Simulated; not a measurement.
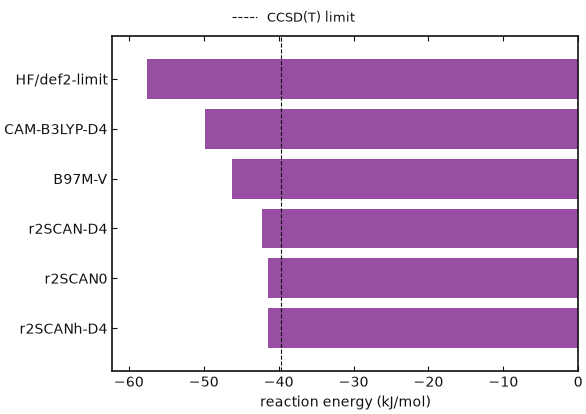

Electronic reaction energy of Si₂H₄ClF (F[SiH]([SiH3])Cl) + HF (F) → Si₂H₄F₂ (F[SiH](F)[SiH3]) + HCl (Cl) (SMILES in brackets) at several levels (functionals in def2-TZVPP unless a basis is named), isolated molecules at PBE0-D4 triple-zeta geometries, minima by their frequencies, no zero-point or thermal terms. The line is frozen-core CCSD(T) at the basis limit (MP2 extrapolated from triple and quadruple zeta, plus CCSD(T) less MP2 in a smaller set). No dispersion term is added to r2SCAN0. The limit lies 4.6 kJ/mol from CCSD(T)/def2-TZVPP, so the line itself is uncertain by a part of that.

### Which level comes closest to the line (CCSD(T) limit), and which misses most?

Closest r2SCANh-D4 (−41.4 kJ/mol) and r2SCAN0 (−41.4 kJ/mol), against −39.8 kJ/mol; farthest HF/def2-limit (−57.6 kJ/mol).

### Give the values.

```csv
level,kJ/mol,less CCSD(T) limit
HF/def2-limit,−57.6,−17.8
CAM-B3LYP-D4,−49.8,−10.0
B97M-V,−46.3,−6.5
r2SCAN-D4,−42.3,−2.5
r2SCAN0,−41.4,−1.7
r2SCANh-D4,−41.4,−1.7
CCSD(T) limit,−39.8,0.0
```
